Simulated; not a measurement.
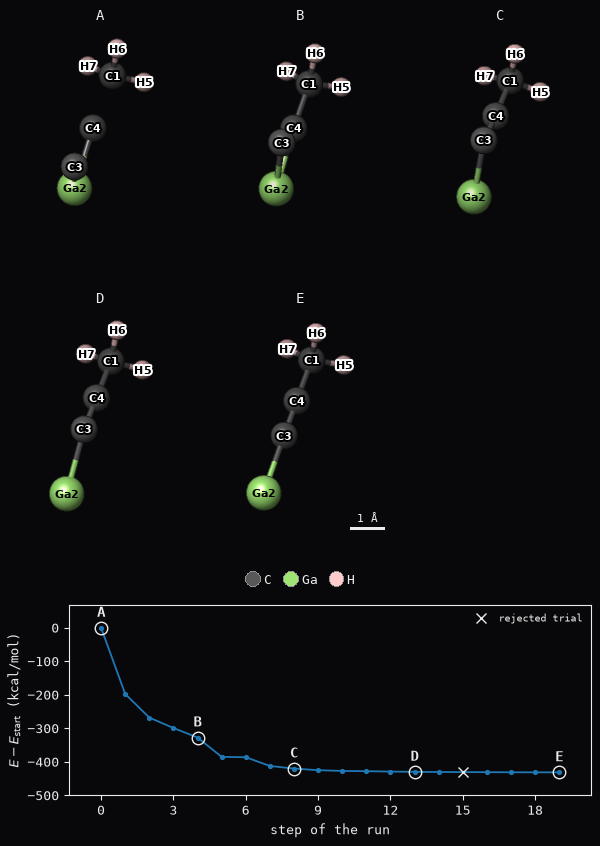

Frames of a relaxation of C$_{3}$H$_{3}$Ga, marked on the history of the run. The picture is a ball-and-stick view, seen from a free direction.



Method: RKS PBE-D4/def2-SVP. (force threshold 0.03 eV/Å; at most 250 steps)

**What happens along the run?**

The energy falls by 431.1 kcal/mol in 18 accepted moves (19 points after the start). Largest force component: 38 eV/Å at the start, 0.019 eV/Å at the end. The line search rejected the trial step at point 15 of the run, counted from 0. C3 moves most after the best rigid fit: 1.18 Å. By element the largest moves are C 1.18 Å, Ga 1.12 Å, H 0.13 Å. Near-neighbour distances that change, for instance: Ga2–C4 1.924 → 3.253 Å, Ga2–C3 1.272 → 2.010 Å, C3–C4 1.924 → 1.243 Å, C1–C4 1.926 → 1.455 Å. New bonds form: C1–C4 (1.93 → 1.45 Å), C3–C4 (1.92 → 1.24 Å). Bonds break: Ga2–C4 (1.92 → 3.25 Å). From step 0 to 4: C3 moves most (0.76 Å), energy −327.2 kcal/mol. From step 4 to 8: C4 moves most (0.46 Å), energy −92.7 kcal/mol. From step 8 to 13: Ga2 moves most (0.64 Å), energy −9.74 kcal/mol. From step 13 to 19: Ga2 moves most (0.57 Å), energy −1.52 kcal/mol.

```
step  E − E(0), kcal/mol  largest force component, eV/Å      note
   0                0.00                        37.5561          
   1             -197.18                        13.4249          
   2             -267.74                         5.9435          
   3             -298.78                         3.3065          
   4             -327.18                         5.1776          
   5             -384.93                         5.3095          
   6             -385.92                        12.3793          
   7             -412.03                         2.8687          
   8             -419.84                         2.0387          
   9             -424.61                         1.4046          
  10             -426.88                         1.5463          
  11             -427.65                         1.2639          
  12             -428.79                         0.5563          
  13             -429.58                         0.6404          
  14             -430.08                         0.7269          
  15             -429.94                         2.1470  rejected
  16             -430.58                         0.3324          
  17             -430.85                         0.1794          
  18             -431.00                         0.5542          
  19             -431.09                         0.0195
```

A run of the calculation behind this (7 atoms in its input) took 41 s (wall time) on 2 threads of Intel Xeon Platinum 8259CL. The command was `dft run in.yaml --threads 2 --pin off --events-out ev --progress --plain --max-ram 4352MiB`. The host was shared with other jobs. The program was a development build.
